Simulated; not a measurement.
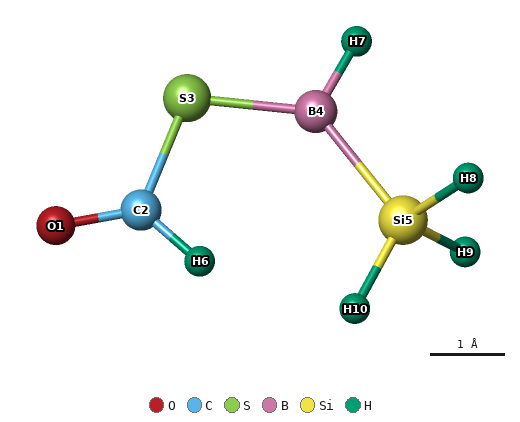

The input geometry of run 1 (ball-and-stick view, seen at a tilt; atoms are numbered from 1 in the order of the input).

## CH5BOSSi: a changed input and its effect

System: CH5BOSSi.
Method of run 1: RKS PBE-D4/def2-TZVPP.

The geometry comes from this level: PBE0-D4/def2-TZVP. Text and figures count atoms from 1; the logs count them from 0 in places.

## Input, run 1
```yaml
crystal:
  periodic: [false, false, false]
  atoms:
    - {symbol: O, position_ang: [-2.080740, 2.150490, 1.388281]}
    - {symbol: C, position_ang: [-1.358592, 1.342092, 0.902136]}
    - {symbol: S, position_ang: [-1.742325, -0.417940, 0.905517]}
    - {symbol: B, position_ang: [-0.376306, -1.167451, 0.074172]}
    - {symbol: Si, position_ang: [1.294751, -0.403464, -0.746836]}
    - {symbol: H, position_ang: [-0.399289, 1.576419, 0.408385]}
    - {symbol: H, position_ang: [-0.500267, -2.355043, 0.002874]}
    - {symbol: H, position_ang: [1.307425, -0.798485, -2.182293]}
    - {symbol: H, position_ang: [2.456380, -1.048415, -0.075084]}
    - {symbol: H, position_ang: [1.481963, 1.070598, -0.674253]}
basis:
  gaussian: {orbitals: def2-TZVPP}
hamiltonian: {xc: pbe, dispersion: d4}
output: {forces: true, orbitals: {seedname: orbitals}}
```

Command:
```bash
dft run in.yaml --threads 4 --pin off --events-out ev --progress --plain --max-ram 10444MiB
```

Hardware: 4 threads of AMD EPYC, 149 GiB of memory available, shared host.

## Output (run 1)
```
Functional definition: PBE
  parameter kappa = 0.804
  parameter beta = 0.06672455060314922
  exchange = pbe_x(kappa = kappa, mu = beta*pi^2/3)
  correlation = pbe_c(beta = beta)
1367 factors; their error is unknown
mean field evaluation 1: about -22536.1129 eV, gradient 5.6e1 eV
mean field evaluation 2: about -22508.3335 eV, gradient 1.3e2 eV
mean field evaluation 4: about -22542.6923 eV, gradient 1.5e1 eV
mean field evaluation 8: about -22543.2162 eV, gradient 2.0e-1 eV
mean field evaluation 16: about -22543.1868 eV, gradient 6.3e-3 eV
mean field -22543.18681332 eV, -828.4468350688 hartree, gradient 2.7e-5 eV, S^2 0.000000; 0 other end points of the search recorded, 0 dependent functions left out
the calculation of the forces begins
reference -22543.18685682 eV, -828.4468366672 hartree; 27, 27 occupied and 220, 220 virtual orbitals, 1367 factors
Total energy: -22543.42542251 eV, -828.4556037947 hartree
Atom 0 at    -2.080740     2.150490     1.388281 Å, force    -0.746304     0.867086     0.506997 eV/Å
Atom 1 at    -1.358592     1.342092     0.902136 Å, force     0.545534    -0.413590    -0.346062 eV/Å
Atom 2 at    -1.742325    -0.417940     0.905517 Å, force    -0.195500    -0.355174     0.065551 eV/Å
Atom 3 at    -0.376306    -1.167451     0.074172 Å, force     0.124298     0.000999    -0.068031 eV/Å
Atom 4 at     1.294751    -0.403464    -0.746836 Å, force    -0.151309    -0.000080     0.082551 eV/Å
Atom 5 at    -0.399289     1.576419     0.408385 Å, force     0.245690     0.010008    -0.131916 eV/Å
Atom 6 at    -0.500267    -2.355043     0.002874 Å, force    -0.007275    -0.139438    -0.012561 eV/Å
Atom 7 at     1.307425    -0.798485    -2.182293 Å, force     0.013978    -0.045458    -0.150877 eV/Å
Atom 8 at     2.456380    -1.048415    -0.075084 Å, force     0.129732    -0.070084     0.059364 eV/Å
Atom 9 at     1.481963     1.070598    -0.674253 Å, force     0.041155     0.145732    -0.005016 eV/Å
Dipole moment:     0.249032    -0.188232    -0.157103 e Å
```

For run 2 the input was changed thus:
```diff
-hamiltonian: {xc: pbe, dispersion: d4}
+hamiltonian: {xc: {name: wB97M-V}}
```

Predict how the results change.

The total energies belong to different models, so their difference says nothing on which is more stable or more accurate. The largest force goes from 1.251 to 0.270 eV/Å. The HOMO goes from −6.60 to −10.18 eV. The LUMO goes from −3.36 to −0.39 eV. The dipole moment goes from 1.68 to 1.94 D.

## Output (run 2)
```
Functional definition: wB97M-V
  parameter omega = 0.3/bohr
  parameter cx = 0.15
  parameter cx01 = 1.007
  parameter cx10 = 0.259
  parameter css00 = 0.443
  parameter css04 = -1.437
  parameter css10 = -4.535
  parameter css20 = -3.390
  parameter css43 = 4.278
  parameter cos00 = 1.000
  parameter cos10 = 1.358
  parameter cos20 = 2.924
  parameter cos21 = -8.812
  parameter cos60 = -1.390
  parameter cos61 = 9.142
  parameter b = 6.0
  parameter c = 0.01
  gx(w, u) = 1 - cx + cx01*u + cx10*w
  gss(w, u) = css00 + css04*u^4 + css10*w + css20*w^2 + css43*w^4*u^3
  gos(w, u) = cos00 + cos10*w + (cos20 + cos21*u)*w^2 + (cos60 + cos61*u)*w^6
  exchange = spin_sum(e_x_unif_sr(omega)*gx(b97_w, b97_u_x)) + cx*exact_x_sr(omega) + exact_x_lr(omega)
  correlation = spin_sum(e_c_pw_mod_same_spin*gss(b97_w, b97_u_same))
      + integral(e_c_pw_mod_opposite_spin*gos(b97_w_opposite, b97_u_opposite)) + vv10(b, c)
1377 factors; their error is unknown
314 factors; integrals over basis functions are off by at most 1.2e-5 eV
mean field evaluation 1: about -22550.4025 eV, gradient 4.2e1 eV
mean field evaluation 2: about -22547.7907 eV, gradient 6.1e1 eV
mean field evaluation 4: about -22553.7782 eV, gradient 1.8e0 eV
mean field evaluation 8: about -22553.7975 eV, gradient 5.7e-2 eV
mean field evaluation 16: about -22553.8022 eV, gradient 1.0e-4 eV
mean field -22553.80220709 eV, -828.8369435944 hartree, gradient 4.6e-5 eV, S^2 0.000000; 0 other end points of the search recorded, 0 dependent functions left out
the calculation of the forces begins
reference -22553.80226029 eV, -828.8369455496 hartree; 27, 27 occupied and 220, 220 virtual orbitals, 1377 factors
Total energy: -22553.80226029 eV, -828.8369455496 hartree
Atom 0 at    -2.080740     2.150490     1.388281 Å, force    -0.074724     0.064899     0.049054 eV/Å
Atom 1 at    -1.358592     1.342092     0.902136 Å, force     0.230471    -0.047385    -0.132647 eV/Å
Atom 2 at    -1.742325    -0.417940     0.905517 Å, force    -0.066369    -0.069893     0.028452 eV/Å
Atom 3 at    -0.376306    -1.167451     0.074172 Å, force     0.016209    -0.104419    -0.021567 eV/Å
Atom 4 at     1.294751    -0.403464    -0.746836 Å, force     0.148408     0.009051    -0.079882 eV/Å
Atom 5 at    -0.399289     1.576419     0.408385 Å, force    -0.104791     0.035723     0.061534 eV/Å
Atom 6 at    -0.500267    -2.355043     0.002874 Å, force     0.018787     0.156705     0.007923 eV/Å
Atom 7 at     1.307425    -0.798485    -2.182293 Å, force    -0.005365     0.047426     0.168927 eV/Å
Atom 8 at     2.456380    -1.048415    -0.075084 Å, force    -0.137564     0.076787    -0.075668 eV/Å
Atom 9 at     1.481963     1.070598    -0.674253 Å, force    -0.025063    -0.168895    -0.006127 eV/Å
Dipole moment:     0.287061    -0.218825    -0.181313 e Å
```

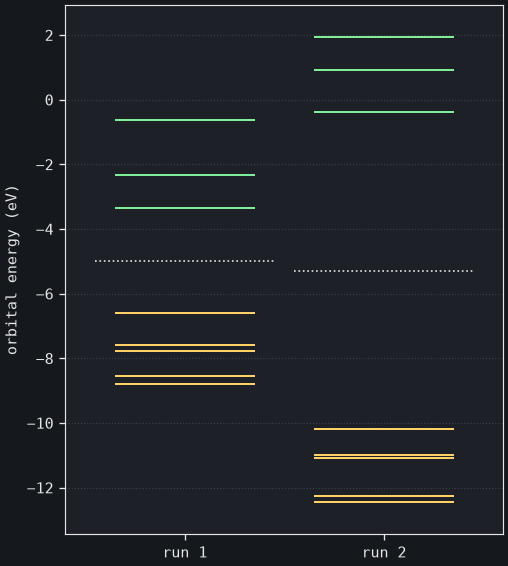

The five highest filled and three lowest empty orbital energies of the two runs; the dotted lines part filled from empty levels. The HOMO–LUMO gap is 3.24 eV in run 1 and 9.79 eV in run 2.

## The two runs side by side

```csv
quantity,run 1,run 2
outcome,converged,converged
total energy (hartree),−828.455604,−828.836946
HOMO (eV),−6.60,−10.18
LUMO (eV),−3.36,−0.39
dipole moment (D),1.68,1.94
largest force (eV/Å),1.251,0.270
basis functions,247,247
wall time (shared host),1.3 s,4.7 s
```
